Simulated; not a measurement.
## SrHfO3 (model cell, started as cubic perovskite with Hf in the octahedra): following an unstable mode

Which phase does SrHfO3 (model cell, started as cubic perovskite with Hf in the octahedra) fall into along its unstable mode, and how much energy does it gain?

Program: an electronic-structure code. Level of theory: DFT PBEsol, scalar-relativistic, plane waves, PAW; PAW set soft_1. Results are calculated unless marked as measured.

The structure was built from a prototype and need not be the compound's stable phase.

### 1. Starting point

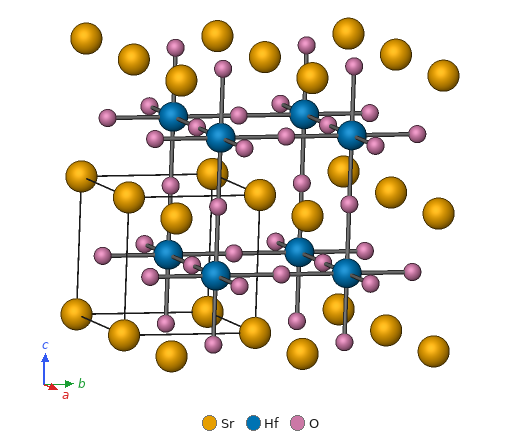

Start, viewed slightly off an axis; strontium orange, hafnium blue, oxygen pink. 2×2×2 cells are drawn. Some periodic images of atoms are drawn too.

### 2. Response at finite wavevector

The cell comes from relaxations at this level that are not shown. Stability and thermal properties need the whole zone. Linear response on a 4×4×4 q mesh gives force constants as far as a supercell of that size would, and the tensors from the zone-centre run are typed in so that the long-range dipole term is interpolated apart.

The input, input.yaml:

```yaml
crystal:
  lattice:
    - [4.1062890954, 0.0, 0.0]
    - [0.0, 4.1062890954, 0.0]
    - [0.0, 0.0, 4.1062890954]
  atoms:
    - { symbol: Sr, position: [0.0, 0.0, 0.0] }
    - { symbol: Hf, position: [0.5, 0.5, 0.5] }
    - { symbol: O, position: [0.5, 0.5, 0.0] }
    - { symbol: O, position: [0.5, 0.0, 0.5] }
    - { symbol: O, position: [0.0, 0.5, 0.5] }
kpoints:
  mp_grid: { grid: [8, 8, 8] }
hamiltonian:
  xc: pbesol
  pseudopotentials: { kind: paw, paw: { folder: soft_1 }, xc_functional: pbe }
scf:
  occupations: { method: fixed }
output:
  eigenvalues: true
phonons:
  method: dfpt
  qmesh: [4, 4, 4]
  temperatures: { t_max: 1000, t_step: 50 }
  qpath:
    path:
      - [[0.0, 0.0, 0.0], [0.0, 0.5, 0.0], [0.5, 0.5, 0.0], [0.0, 0.0, 0.0], [0.5, 0.5, 0.5], [0.0, 0.5, 0.0]]
      - [[0.5, 0.5, 0.5], [0.5, 0.5, 0.0]]
    npoints: 10
  non_analytic_term:
    high_frequency_dielectric_tensor: [[4.4716, 0.0, 0.0], [0.0, 4.4716, 0.0], [0.0, 0.0, 4.4716]]
    born_effective_charges:
      - { species: Sr, tensor: [[2.5895, 0.0, 0.0], [0.0, 2.5895, 0.0], [0.0, 0.0, 2.5895]] }
      - { species: Hf, tensor: [[5.7673, 0.0, 0.0], [0.0, 5.7673, 0.0], [0.0, 0.0, 5.7673]] }
      - { species: O, tensor: [[-1.8567, 0.0, 0.0], [0.0, -1.8567, 0.0], [0.0, 0.0, -4.6434]] }
      - { species: O, tensor: [[-1.8567, 0.0, 0.0], [0.0, -4.6434, 0.0], [0.0, 0.0, -1.8567]] }
      - { species: O, tensor: [[-4.6434, 0.0, 0.0], [0.0, -1.8567, 0.0], [0.0, 0.0, -1.8567]] }
    source: "zone-centre run at this cell"
```

Command:

```sh
dft run input.yaml --threads 4 --pin off --max-ram 16384MiB --backend cpu --events-out ev --progress --plain --runs-dir out
```

Numbers of over 12 decimals in the logs are rounded to 6 here.

Log:

```text
Engine: dft, aarch64-unknown-linux-gnu
Pseudopotentials: kind: paw
Pseudopotential: Sr, paw, valence charge 10, recommended cutoff 420 eV (normal), soft_1/Sr.paw
Pseudopotential: Hf, paw, valence charge 26, recommended cutoff 420 eV (normal), soft_1/Hf.paw
Pseudopotential: O, paw, valence charge 6, recommended cutoff 420 eV (normal), soft_1/O.paw
Functional definition: PBEsol
  exchange = pbesol_x
  correlation = pbesol_c
Crystal: 5 atoms, lattice volume = 69.239 Å³
Basis set: ecut = 420 eV, 1357 PW (Γ), exchange–correlation on 60×60×60 points (8 copies of the dense FFT grid, shifted against one another)
Bands: 33, of which v1, the nominal top of the filled ones, is band 27 counted from 1 (26 counted from 0)
Symmetry: 48 space group operations
k-points: 35 of 512
Non-local potential: Sr, projectors of the file, l = 0: 3, l = 1: 2, l = 2: 2
Non-local potential: Hf, projectors of the file, l = 0: 3, l = 1: 2, l = 2: 2, l = 3: 3
Non-local potential: O, projectors of the file, l = 0: 2, l = 1: 2, l = 2: 1
PAW form: soft (Blöchl's): semilocal exchange-correlation on the pseudo side does not see the compensation charge
PAW frozen core: Sr, regenerated for the run's functional, and the local potential with it (the file was generated under x = pbe(κ = 0.804, μ = 0.219515), c = pbe(β = 0.066725))
PAW frozen core: Hf, regenerated for the run's functional, and the local potential with it (the file was generated under x = pbe(κ = 0.804, μ = 0.219515), c = pbe(β = 0.066725))
PAW frozen core: O, regenerated for the run's functional, and the local potential with it (the file was generated under x = pbe(κ = 0.804, μ = 0.219515), c = pbe(β = 0.066725))
PAW one-centre angular grid: Sr, 110 points (default); XC on 64 Gauss nodes
PAW one-centre angular grid: Hf, 590 points (default); XC on 64 Gauss nodes
PAW one-centre angular grid: O, 110 points (default); XC on 64 Gauss nodes
Initial density: superposition of atomic densities (chi_scale 0.1, normalization cell, long waves kept (reshape's long-wave potential 0.00 eV rms))
Initial wavefunctions: pseudopotential atomic-orbital guess
Functional: x = pbesol(κ = 0.804, μ = 0.123457), c = pbesol(β = 0.046)
SCF iter   1: F=—  HF=-20784.020240 eV  |F-HF|=—  |Δ(HF+E_count)|=         —  Δρ=9.19e-2  dr2=4.77e0  ethr=3.10e-3  ⟨swp⟩=5.1  Hψ=4333  notcnv=0  defer=110
preconditioner: auto → Resta (q_TF=auto, 2.618 Å⁻¹)  ε∞=4.7  [insulator: Δε(μ)=2.194 eV  Ē_g=15.450 eV  n_scr=18 (ndim 8)  ℏωp=29.6 eV  f_vac=0.000  ε∞_Penn≈4.7]
SCF iter   2: F=—  HF=-20782.961010 eV  |F-HF|=—  |Δ(HF+E_count)|=    1.06e0  Δρ=3.39e-2  dr2=6.99e-1  ethr=3.10e-3  ⟨swp⟩=2.8  Hψ=2571  notcnv=0  defer=108
SCF iter   3: F=—  HF=-20782.799189 eV  |F-HF|=—  |Δ(HF+E_count)|=   1.62e-1  Δρ=1.87e-2  dr2=2.09e-1  ethr=1.29e-3  ⟨swp⟩=2.0  Hψ=1750  notcnv=0  defer=119
SCF iter   4: F=—  HF=-20782.772925 eV  |F-HF|=—  |Δ(HF+E_count)|=   2.63e-2  Δρ=6.12e-3  dr2=1.36e-2  ethr=3.88e-4  ⟨swp⟩=3.0  Hψ=2195  notcnv=0  defer=127
SCF iter   5: F=—  HF=-20782.779735 eV  |F-HF|=—  |Δ(HF+E_count)|=   6.81e-3  Δρ=2.40e-3  dr2=3.41e-3  ethr=2.51e-5  ⟨swp⟩=2.0  Hψ=1945  notcnv=0  defer=134
SCF iter   6: F=—  HF=-20782.780300 eV  |F-HF|=—  |Δ(HF+E_count)|=   5.66e-4  Δρ=4.08e-4  dr2=1.17e-4  ethr=6.32e-6  ⟨swp⟩=2.2  Hψ=2124  notcnv=0  defer=134
SCF iter   7: F=—  HF=-20782.780460 eV  |F-HF|=—  |Δ(HF+E_count)|=   1.60e-4  Δρ=1.60e-4  dr2=1.91e-5  ethr=2.16e-7  ⟨swp⟩=2.0  Hψ=2049  notcnv=0  defer=118
SCF iter   8: F=—  HF=-20782.780493 eV  |F-HF|=—  |Δ(HF+E_count)|=   3.25e-5  Δρ=5.23e-5  dr2=2.21e-6  ethr=3.54e-8  ⟨swp⟩=2.0  Hψ=1972  notcnv=0  defer=87
SCF iter   9: F=—  HF=-20782.780490 eV  |F-HF|=—  |Δ(HF+E_count)|=   2.60e-6  Δρ=1.11e-5  dr2=1.12e-7  ethr=4.10e-9  ⟨swp⟩=2.3  Hψ=1942  notcnv=0  defer=73
SCF iter  10: F=—  HF=-20782.780490 eV  |F-HF|=—  |Δ(HF+E_count)|=   3.17e-9  Δρ=1.62e-6  dr2=1.33e-9  ethr=2.07e-10  ⟨swp⟩=2.2  Hψ=1883  notcnv=0  defer=73
SCF iter  11: F=—  HF=-20782.780490 eV  |F-HF|=—  |Δ(HF+E_count)|=  6.11e-10  Δρ=2.57e-7  dr2=3.31e-11  ethr=2.47e-12  ⟨swp⟩=2.2  Hψ=2020  notcnv=0  defer=73
SCF iter  12: F=-20782.780490 eV  HF=-20782.780490 eV  |F-HF|=3.64e-12  |Δ(HF+E_count)|=  1.46e-11  Δρ=1.06e-7  dr2=4.90e-12  ethr=1.00e-12  ⟨swp⟩=15.6  Hψ=8012  notcnv=0
SCF 1 converged in 12 iterations: F = -20782.780490 eV  dr2 = 4.90e-12
  greatest PAW one-centre occupation: 0.999 electrons in one spin orbital (limit 2), on the Hf atom at site 1 (counted from 0), in its partial waves of l = 0
NSCF: frozen V_eff on 35 k-points
NSCF: frozen V_eff on 125 k-points
DFPT response loops at q = (0, 0, 0) (fractional): preconditioner auto → none (the input reference at scf.mixing.eps_inf says where Resta's filter doesn't serve); β = 0.50; Broyden in place of MSR1
NSCF: frozen V_eff on 400 k-points
DFPT response loops at q = (0, 0, 0.25) (fractional): preconditioner auto → Resta (q_TF=auto, 2.618 Å⁻¹)  ε∞=4.0 (no band partly filled); β = 1.00, the filter's whole step (`scf.mixing.beta` (0.50) is not read by the response loops at its default; to damp them type it under 1.00, their step now; it binds the ground state too); Broyden in place of MSR1
NSCF: frozen V_eff on 250 k-points
DFPT response loops at q = (0, 0, -0.5) (fractional): mixed as the last ones told, above
NSCF: frozen V_eff on 640 k-points
DFPT response loops at q = (0, 0.25, 0.25) (fractional): mixed as the last ones told, above
NSCF: frozen V_eff on 400 k-points
DFPT response loops at q = (0, 0.25, -0.5) (fractional): mixed as the last ones told, above
NSCF: frozen V_eff on 250 k-points
DFPT response loops at q = (0, -0.5, -0.5) (fractional): mixed as the last ones told, above
NSCF: frozen V_eff on 1024 k-points
DFPT response loops at q = (0.25, 0.25, 0.25) (fractional): preconditioner auto → none (the input reference at scf.mixing.eps_inf says where Resta's filter doesn't serve); β = 0.50; Broyden in place of MSR1
NSCF: frozen V_eff on 640 k-points
DFPT response loops at q = (0.25, 0.25, -0.5) (fractional): preconditioner auto → Resta (q_TF=auto, 2.618 Å⁻¹)  ε∞=4.0 (no band partly filled); β = 1.00, the filter's whole step (`scf.mixing.beta` (0.50) is not read by the response loops at its default; to damp them type it under 1.00, their step now; it binds the ground state too); Broyden in place of MSR1
NSCF: frozen V_eff on 400 k-points
DFPT response loops at q = (0.25, -0.5, -0.5) (fractional): mixed as the last ones told, above
NSCF: frozen V_eff on 250 k-points
DFPT response loops at q = (-0.5, -0.5, -0.5) (fractional): preconditioner auto → none (the input reference at scf.mixing.eps_inf says where Resta's filter doesn't serve); β = 0.50; Broyden in place of MSR1
SCF converged after 12 iterations
Free energy (F): -20782.780490 eV
Harris-Foulkes:  -20782.780490 eV  (|F-HF|=3.64e-12)
Internal energy: -20782.780490 eV  (E = F + TS)
E sigma→0 (E₀):  -20782.780490 eV
Fermi energy:    10.344958 eV
--- Per-component energies (eV) ---
  E_band       = -152.109326
  E_kinetic    = 1145.111014
  E_local      = -9516.775180  (includes V_loc(G=0)·N_el)
  E_nonlocal   = 464.287065
  E_hartree    = 4341.771169
  E_xc         = -651.961512
  E_vxc        = -684.173250  (∫ρ·V_xc dr)
  E_paw        = -10692.053112  (= ΣΔE_a)
  E_vpaw       = -244.103679  (= ΣTr[D̂ρ^β])
  E_aug_tail   = 0.002306  (compensation charges beyond the density's cutoff)
  E_ewald      = -5874.653509
  E_core_change = 1.491268  (= ΣΔE_core)
  E_smearing   = -0.000000  (= −TS)
  E_closure    = -0.000000  (closes the sum)
  Σ components = -20782.780490   (vs F -20782.780490, Δ=0.00e0)
--- Band table (eV; the first three rows and the last of 35) ---
  k-point 0: bands = [... 23 lower, 9.3641, 10.1688, 10.1688, 10.1688, 14.0688, 14.0688, 14.0688, 14.9097, ... 2 higher]
  k-point 1: bands = [... 23 lower, 9.2506, 9.6536, 10.1139, 10.1139, 14.1370, 14.4582, 14.4582, 15.2568, ... 2 higher]
  k-point 2: bands = [... 23 lower, 8.8338, 9.0007, 10.0325, 10.0325, 14.3197, 15.3857, 15.3857, 15.9444, ... 2 higher]
  k-point 34: bands = [... 23 lower, 6.8127, 10.3450, 10.3450, 10.3450, 16.5495, 16.5495, 16.5495, 18.6045, ... 2 higher]
--- Phonons (Γ-DFPT): 4 representative perturbations + reference (Σ response iterations 12) ---
  ASR residual: 8.733e-5 → 0.000e0 eV/Å²; symmetrization residual: 2.212e-6 eV/Å²
  ASR residual per site (eV/Å²): 4.91e-5 2.75e-5 8.73e-5 8.73e-5 8.73e-5
  Γ frequencies (cm⁻¹): -58.75 -58.75 -58.75 0.00 0.00 0.00 120.16 120.16 120.16 179.47 179.47 179.47 587.67 587.67 587.67
--- Phonons (arbitrary-q DFPT): 10 irreducible q on the 4×4×4 mesh ---
  q = [0.0000, 0.0000, 0.0000] (star 1, of the zone-centre solve; hermiticity 2.43e-7, symmetrization 4.92e-12): -58.75 -58.75 -58.75 -0.00 -0.00 0.00 120.16 120.16 120.16 179.47 179.47 179.47 587.67 587.67 587.67
  q = [0.0000, 0.0000, 0.2500] (star 6, 9 solved perturbations in 1560 linear systems a pass and spin channel, the states on 200 of 512 k-point pairs; hermiticity 2.02e-7, symmetrization 2.00e-12): -14.23 -14.23 51.58 51.58 114.11 144.63 149.16 153.07 153.07 201.88 201.88 360.90 583.82 583.82 777.64
  q = [0.0000, 0.0000, -0.5000] (star 3, 9 solved perturbations in 975 linear systems a pass and spin channel, the states on 125 of 512 k-point pairs; hermiticity 1.79e-7, symmetrization 1.46e-13): 46.17 46.17 64.77 64.77 144.49 156.89 156.89 170.93 176.88 240.47 240.47 372.11 579.61 579.61 798.22
  q = [0.0000, 0.2500, 0.2500] (star 12, 9 solved perturbations in 2460 linear systems a pass and spin channel, the states on 320 of 512 k-point pairs; hermiticity 1.12e-7, symmetrization 6.67e-14): -60.95 38.94 39.06 84.85 88.75 130.30 140.60 194.48 205.50 239.98 250.84 370.40 580.01 624.30 798.74
  q = [0.0000, 0.2500, -0.5000] (star 12, 15 solved perturbations on 200 of 512 k-point pairs; hermiticity 9.44e-8, symmetrization 6.16e-14): -85.77 43.05 55.92 61.66 96.89 134.41 171.40 200.84 241.11 259.02 286.45 379.30 575.86 631.05 818.36
  q = [0.0000, -0.5000, -0.5000] (star 3, 9 solved perturbations in 975 linear systems a pass and spin channel, the states on 125 of 512 k-point pairs; hermiticity 1.50e-7, symmetrization 4.68e-13): -163.56 -19.41 -19.41 63.97 104.61 166.96 166.96 241.82 241.82 301.89 301.89 386.78 571.77 649.77 838.41
  q = [0.2500, 0.2500, 0.2500] (star 8, 4 solved perturbations in 1376 linear systems a pass and spin channel, the states on 512 of 512 k-point pairs; hermiticity 4.24e-8, symmetrization 7.64e-13): -70.50 -39.10 -39.10 66.38 66.38 76.74 178.97 192.05 192.05 299.07 299.07 370.84 620.19 620.19 817.39
  q = [0.2500, 0.2500, -0.5000] (star 12, 9 solved perturbations in 2460 linear systems a pass and spin channel, the states on 320 of 512 k-point pairs; hermiticity 1.28e-7, symmetrization 1.75e-13): -108.26 -67.71 -17.47 57.97 59.78 80.58 182.17 186.06 238.74 314.86 327.49 375.25 616.02 632.64 835.18
  q = [0.2500, -0.5000, -0.5000] (star 6, 9 solved perturbations in 1560 linear systems a pass and spin channel, the states on 200 of 512 k-point pairs; hermiticity 1.22e-7, symmetrization 6.80e-14): -169.74 -93.22 -93.22 67.43 67.80 67.80 177.61 236.12 236.12 342.54 342.54 376.40 618.52 645.13 852.00
  q = [-0.5000, -0.5000, -0.5000] (star 1, 4 solved perturbations in 350 linear systems a pass and spin channel, the states on 125 of 512 k-point pairs; hermiticity 1.76e-7, symmetrization 3.33e-12): -175.82 -175.82 -175.82 68.27 68.27 68.27 230.32 230.32 230.32 365.51 365.51 365.51 640.43 640.43 866.04
  sum rule: each row above includes the acoustic sum rule's correction from the zone centre's row sums; it moved no ω² by more than (1.22 cm⁻¹)²
  mesh force constants: q→R imaginary residual 1.28e-18; ASR residual 8.733e-5 → 0.000e0 eV/Å²; symmetrization residual 1.776e-14 eV/Å²
  interpolated dispersion: 63 rows × 15 modes
  density of states and harmonic sums: on the 16×16×16 q-mesh, interpolated from the force constants of a 4×4×4 supercell (with the dipole–dipole term of supplied tensors)
  largest difference from the sums on the solved wave vectors: F 1.00e-1 eV, S 1.35e-4 and C_V 3.45e-5 eV/K
  zero-point energy: 0.239802 eV/cell   skipped modes (ω ≤ 0): 292, of them read as no rigid motion or as one in doubt: 289 (1.660e0 modes/cell left out, lowest -175.82 cm⁻¹)   left out of the sums: 1.11e-1 of the cell's modes: C_V's classical limit lies that fraction below 3 k_B per atom; for a crystal, a wire or a layer, F and S can be off by more, and a phonons.interpolated_qmesh denser along its periods is the remedy for the sampling
```

Wall time 18 min (4 threads of Arm Neoverse V1, shared host); peak memory 2.9 GiB; 71 min of CPU time.

In the SCF lines HF is the Harris–Foulkes energy and dr2 the Hartree energy of the density residual, in eV; the loop may stop once dr2 is under the threshold and the program's other checks hold. Hψ counts applications of the Hamiltonian.

Numbers from this step:

```yaml
gap_on_the_k_mesh: 3.724 eV
volume_per_atom: 13.85 Å³
sum_rule_residual_before_enforcement: 8.73e-5 eV/Å²
lowest_frequency_on_the_path: -175.8 cm⁻¹
point_group: m-3m
highest_frequency_on_the_path_or_at_a_solved_wavevector: 866.0 cm⁻¹
highest_optical_mode_at_the_zone_centre_no_lo_to_term: 587.7 cm⁻¹
lowest_optical_zone_centre_mode: -58.75 cm⁻¹
lowest_mode_on_the_q_mesh_acoustic_modes_at_gamma_apart: -175.8 cm⁻¹
```

Frequencies (cm⁻¹) solved at each irreducible wavevector; negative means imaginary. Frequencies by wavevector, by row:

```tsv
q in reciprocal lattice units	star	mode 1	mode 2	mode 3	mode 4	mode 13	mode 14	mode 15
0 0 0	1	-58.8	-58.8	-58.8	0	587.7	587.7	587.7
0 0 0.25	6	-14.2	-14.2	51.6	51.6	583.8	583.8	777.6
0 0 -0.5	3	46.2	46.2	64.8	64.8	579.6	579.6	798.2
0 0.25 0.25	12	-61	38.9	39.1	84.8	580	624.3	798.7
0 0.25 -0.5	12	-85.8	43	55.9	61.7	575.9	631	818.4
0 -0.5 -0.5	3	-163.6	-19.4	-19.4	64	571.8	649.8	838.4
0.25 0.25 0.25	8	-70.5	-39.1	-39.1	66.4	620.2	620.2	817.4
0.25 0.25 -0.5	12	-108.3	-67.7	-17.5	58	616	632.6	835.2
0.25 -0.5 -0.5	6	-169.7	-93.2	-93.2	67.4	618.5	645.1	852
-0.5 -0.5 -0.5	1	-175.8	-175.8	-175.8	68.3	640.4	640.4	866
```

Interpolated from a 4×4×4 q mesh, with the LO-TO term (at Γ the limit along the path; where Γ stands inside the path, tables give the limit on arrival). The phonon branches at the labelled points (cm⁻¹):

```tsv
point	branch 1	branch 2	branch 3	branch 4	branch 12	branch 13	branch 14	branch 15
Γ	-59	-59	0	0	348	588	588	752
X	46	46	65	65	372	580	580	798
M	-164	-19	-19	64	387	572	650	838
Γ	-59	-59	0	0	348	588	588	752
R	-176	-176	-176	68	366	640	640	866
X	46	46	65	65	372	580	580	798
jump to R	-176	-176	-176	68	366	640	640	866
M	-164	-19	-19	64	387	572	650	838
```

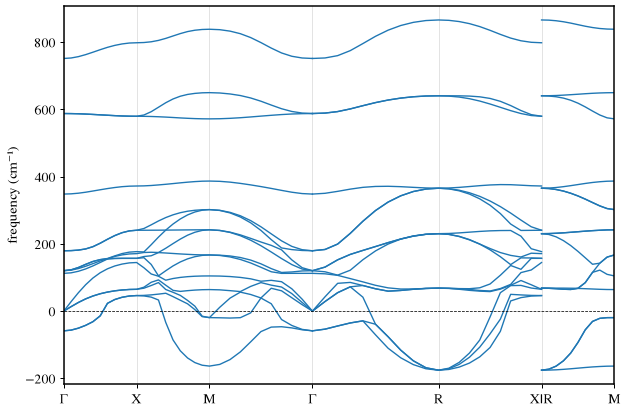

Phonon branches along the path.

Symmetry leaves 10 wavevectors to solve. The lowest mode among them, the acoustic zeros apart, lies at q = (-0.5, -0.5, -0.5) and is imaginary, 175.8i cm⁻¹, so the energy falls along it.

### 3. The mode frozen in, largest atomic shift 0 Å

The mode followed lies at q = (-0.5, -0.5, -0.5) with frequency 175.8i cm⁻¹ and is 3-fold degenerate, the softest among the wavevectors solved. At small amplitude the distorted cell has space group no. 167 by a symmetry search on the positions. The undistorted cell that holds it gives the zero of energy on the same k mesh.

System of this step: SrHfO3 (model cell, started as cubic perovskite with Hf in the octahedra). Symmetry: Pm-3m, No. 221, cubic system. The conventional cell has a = 4.106 Å, b = 4.106 Å, c = 4.106 Å, α = 90.00°, β = 90.00°, γ = 90.00°. Sr has 12 O at 2.90 Å nearest. Nearest to Hf lie 6 O at 2.05 Å. Nearest to O lie 2 Hf at 2.05 Å and 4 Sr at 2.90 Å. Farther neighbours and most contacts between anions are not listed.

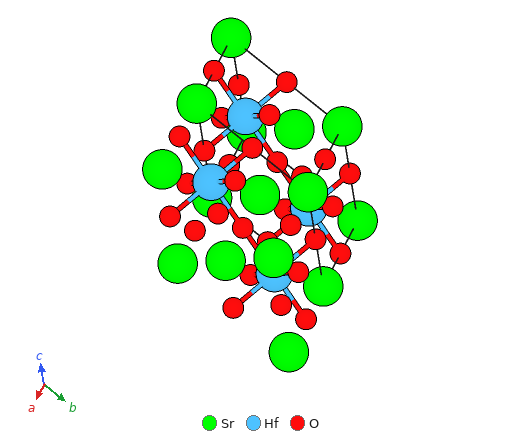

The cell of this step (strontium green, hafnium blue, oxygen red). 2×1×1 cells are drawn. Some periodic images of atoms are drawn too.

The input, input.yaml:

```yaml
crystal:
  lattice:
    - [4.1062890954, 4.1062890954, 0.0]
    - [4.1062890954, 0.0, 4.1062890954]
    - [4.1062890954, 0.0, -4.1062890954]
  atoms:
    - { symbol: Sr, position: [0.0, 0.0, 0.0] }
    - { symbol: Sr, position: [0.0, 0.5, 0.5] }
    - { symbol: Hf, position: [0.5, 0.25, 0.75] }
    - { symbol: Hf, position: [0.5, 0.75, 0.25] }
    - { symbol: O, position: [0.5, 0.0, 0.0] }
    - { symbol: O, position: [0.5, 0.5, 0.5] }
    - { symbol: O, position: [0.0, 0.5, 0.0] }
    - { symbol: O, position: [0.0, 0.0, 0.5] }
    - { symbol: O, position: [0.5, 0.0, 0.5] }
    - { symbol: O, position: [0.5, 0.5, 0.0] }
kpoints:
  mp_grid: { grid: [6, 6, 6] }
hamiltonian:
  xc: pbesol
  pseudopotentials: { kind: paw, paw: { folder: soft_1 }, xc_functional: pbe }
scf:
  occupations: { method: gaussian, width: 0.02 }
output:
  forces: true
  stress: true
  eigenvalues: true
```

Log:

```text
[...]
Crystal: 10 atoms, lattice volume = 138.477 Å³
Basis set: ecut = 420 eV, 2733 PW (Γ), exchange–correlation on 80×80×80 points (8 copies of the dense FFT grid, shifted against one another)
Bands: 65, of which v1, the nominal top of the filled ones, is band 54 counted from 1 (53 counted from 0)
Symmetry: 96 space group operations
[...]
k-points: 16 of 216
[...]
k-point 0: bands = [... 50 lower, 10.1688, 10.3450, 10.3450, 10.3450, 14.0688, 14.0688, 14.0688, 14.9097, ... 5 higher]
  k-point 1: bands = [... 50 lower, 9.9441, 10.1775, 10.1775, 10.2718, 14.4147, 14.4306, 14.4306, 15.3645, ... 5 higher]
  k-point 2: bands = [... 50 lower, 9.5895, 9.8224, 9.8224, 10.0781, 15.1457, 15.1457, 15.3156, 16.2644, ... 5 higher]
  k-point 15: bands = [... 50 lower, 9.4232, 9.5665, 9.7880, 10.0773, 15.2339, 16.3554, 16.7054, 16.8807, ... 5 higher]
[key lines of the parts left out:]
SCF converged after 10 iterations
Free energy (F): -41565.561175 eV
Fermi energy:    12.206872 eV
P = ⅓ Tr σ = -0.0062 GPa (-0.062 kbar)
```

Elapsed: 3.7 s, on 4 threads; peak memory 0.56 GiB.

This step gave:

- pressure: -0.006168 GPa
- energy from the undistorted cell: 0 meV/atom

At this level the gap is 3.72 eV on the k-mesh of the self-consistent run, which can miss the band edges.

[end of part 1 of 3]

[Logs are printed without paths, hosts, clocks, repeated set-up lines and the standing remarks that a program may print on its own settings, such as how far it seeks lower states.]

[Hosts, paths, dates, database ids (printed as entryN), source tags and the programs' standing remarks are cut or masked in the printed files.]
